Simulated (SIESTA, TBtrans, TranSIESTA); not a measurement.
# Green-function transport: two Na(100) faces with their outer planes 2.6 Å apart, first of a series, part 4 of 4

How does the conductance change along a series of junctions, the first being two Na(100) faces with their outer planes 2.6 Å apart? The current runs along the third cell vector; the first and last atoms are layers of the leads.

SIESTA 5.4.2, TranSIESTA 5.4.2 and TBtrans 5.4.2; LDA, numerical atomic orbitals (SZP), PseudoDojo norm-conserving files converted to PSML; Green functions with half-infinite leads (the session's first sound run).

So far, transmission at the Fermi level: step 4 (transmission at zero bias, case gap 2.6 Å) 1.13; step 6 (another cell, case gap 3.1 Å) 0.955; step 8 (another cell, case gap 3.6 Å) 0.766; step 10 (another cell, case gap 4.1 Å) 0.584; step 12 (another cell, case gap 4.6 Å) 0.423. Also open channels of the lead: 1.23 in steps 4, 6, 8, 10 and 12.

**14. Transmission at zero bias, case gap 5.2 Å**

This step: LDA, numerical atomic orbitals (SZP), PseudoDojo norm-conserving files converted to PSML; open system by non-equilibrium Green functions (TBtrans 5.4.2).

Contents of TBT.fdf:

```
TS.Voltage 0 eV
%block TBT.k
  12 0 0 0.0
  0 12 0 0.0
  0 0 1 0.0
%endblock TBT.k
%block TBT.Contour.line
  from -1.02 eV to 1.02 eV
  delta 0.04 eV
  method mid-rule
%endblock TBT.Contour.line
TBT.T.Bulk true
TBT.DOS.Gf true
TBT.T.Eig 0
TBT.Elecs.Eta 0.0001 eV
%include DEV.fdf
```

The run is started by

```
> OMP_NUM_THREADS=1 mpirun -n 4 tbtrans TBT.fdf > s5.tbt0.out
```

The program printed:

```text
[set-up: chosen lines alone; mixer, timer, moment and ruler lines and repeats of a warning are left out throughout]
                           *  WELCOME TO TBtrans  *
reinit: Reading from file TBT.fdf
reinit: System Label: DEV
tbt: Number of transport k-points = 74
tbt: Electronic temperature (reference)             =  300.0000 K
tbt: No applied bias
tbt:           >> Electrodes <<
tbt: >> Left
tbt:   Chemical shift                               =    0.000000 eV
tbt:   Electronic temperature                       =  300.000000 K
[...]
tbt:   Chemical shift                               =    0.000000 eV
tbt:   Electronic temperature                       =  300.000000 K
tbt:   Electrode self-energy imaginary Eta          =  0.1000E-03 eV
ts:              >> TBtrans contour <<
 Left principal cell is perfect!
 Right principal cell is perfect!
Region (4): [A]-device
  [ 5 -- 8 ]
  [ 1 -- 4 ]
  [ 5 -- 6 ]
  [ 9 -- 12 ]
  [ 7 -- 8 ]
Region (3): [TRI] device region
tbt: [memory] sum of electrode and sparse: 787.625 kB
tbt: Estimated file size of DEV.TBT.nc: 1.430 MB
[...]
Currents (ensure entire Fermi function window):
Left -> Right, V [V] / I [A]:  0.00000     V /  0.00000     A
Left -> Right, V [V] / P [W]:  0.00000     V /  0.00000     W
```

Elapsed: 9.6 s, on 4 MPI ranks of Arm Neoverse N1, shared host; peak memory 0.2 GiB.

One spin. The transmission by energy, zero at the Fermi level:

```tsv
energy (eV)	transmission
-1.000	0.0794
-0.880	0.0942
-0.760	0.111
-0.640	0.130
-0.520	0.151
-0.400	0.174
-0.280	0.199
-0.160	0.226
-0.040	0.256
0.000	0.266
0.040	0.276
0.160	0.308
0.280	0.342
0.400	0.378
0.520	0.415
0.640	0.454
0.760	0.499
0.880	0.518
0.920	0.545
1.000	0.508
```

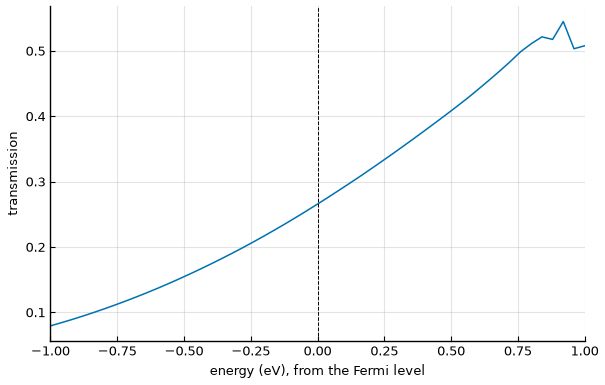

Transmission, plotted against energy.

The conductance is 0.266 G0, 0.23 times that of the case gap 2.6 Å. The thermopower is negative, since T(E) rises through the Fermi level. By hand: Mott's formula S = −(π²k²T/3e) d ln T/dE has the factor 7.33 µV/K × eV at 300 K; T(−0.05 eV) = 0.2531 and T(+0.05 eV) = 0.2788 give a slope of 0.968 per eV and S ≈ -7.10 µV/K, against -7.09 from the full integral. Per area that is a resistance of 0.00856 Ω µm², or 6.71 fΩ m² once the contact resistance of the lead's 1.229 channels (thermal mean) is taken off.

**15. Side by side**

The runs compared:

```tsv
case	conductance (G₀)	thermopower (μV/K)
gap 2.6 Å	1.132	-2.210
gap 3.1 Å	0.9547	-3.009
gap 3.6 Å	0.7659	-3.486
gap 4.1 Å	0.5837	-4.253
gap 4.6 Å	0.4227	-5.361
gap 5.2 Å	0.2659	-7.090
```

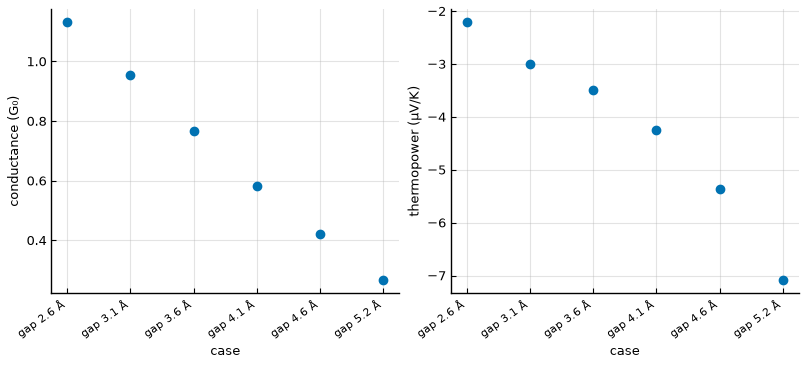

The series as plots.

The runs together. Table of transmission by energy, zero at the Fermi level:

```tsv
energy (eV)	gap 2.6 Å	gap 3.1 Å	gap 3.6 Å	gap 4.1 Å	gap 4.6 Å	gap 5.2 Å
-1.000	0.749	0.593	0.428	0.280	0.167	0.0794
-0.800	0.828	0.666	0.493	0.334	0.208	0.105
-0.600	0.891	0.737	0.560	0.393	0.255	0.137
-0.400	0.949	0.804	0.627	0.454	0.307	0.174
-0.200	1.03	0.871	0.693	0.517	0.363	0.217
0.000	1.13	0.955	0.766	0.584	0.423	0.266
0.200	1.19	1.03	0.837	0.652	0.486	0.320
0.400	1.25	1.09	0.908	0.721	0.552	0.378
0.600	1.33	1.16	0.979	0.792	0.621	0.441
0.760	1.40	1.22	1.03	0.852	0.683	0.499
0.800	1.40	1.21	1.03	0.852	0.690	0.511
1.000	1.19	1.04	0.885	0.754	0.640	0.508
```

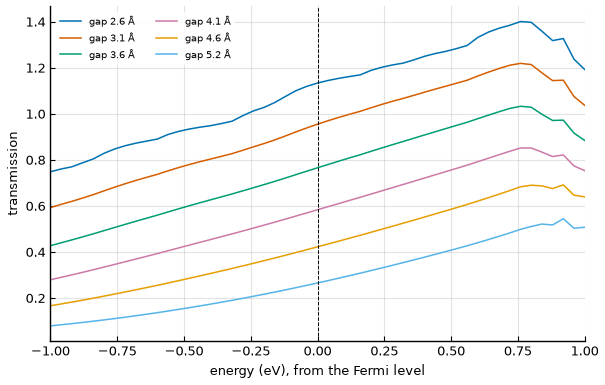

Transmission against energy.

**16. Trend over the series**

This step: conductance over a series of junctions (SIESTA post-processed).

The members are gathered to read the trend.

The conductance by gap:

```tsv
gap (Å)	conductance (G0 = 2e²/h, a cell)
2.60	1.13
3.10	0.955
3.60	0.766
4.10	0.584
4.60	0.423
5.20	0.266
```

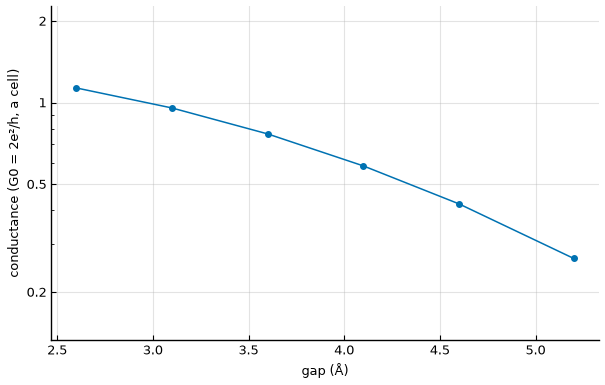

Conductance against gap.

**17. Outcome**

```
conductance, gap 2.6 Å : 1.13 G₀
conductance, gap 5.2 Å : 0.266 G₀
```

The conductance goes from 1.13 to 0.266 G0 as the gap goes from 2.6 to 5.2 Å, falling at every step. At the widest gap some transverse wave vectors still pass with T up to 0.74, so this is not plain tunnelling and no barrier height is read from it. In the case gap 2.6 Å the junction passes 92 % of what the lead's channels allow, close to ballistic. The geometry stands as built, unrelaxed. The transverse mesh and the energy step were not refined, so the conductance is not shown to be converged. TranSIESTA warns that the electrodes have fewer than the 20 k-points along the current that it recommends. Of the session's 22 records, 8 are not shown: repeated electrode runs and relaxations, cycles of the same form as earlier ones, some side tests of settings, or summaries that rest on unsound runs.

[Logs are printed without paths, hosts, clocks, repeated set-up lines and the standing remarks that a program may print on its own settings, such as how far it seeks lower states.]

[Hosts, paths, dates, database ids (printed as entryN), source tags and the programs' standing remarks are cut or masked in the printed files.]

[The hand estimate by Mott's formula is printed only where it lies within 25 % of the full integral.]
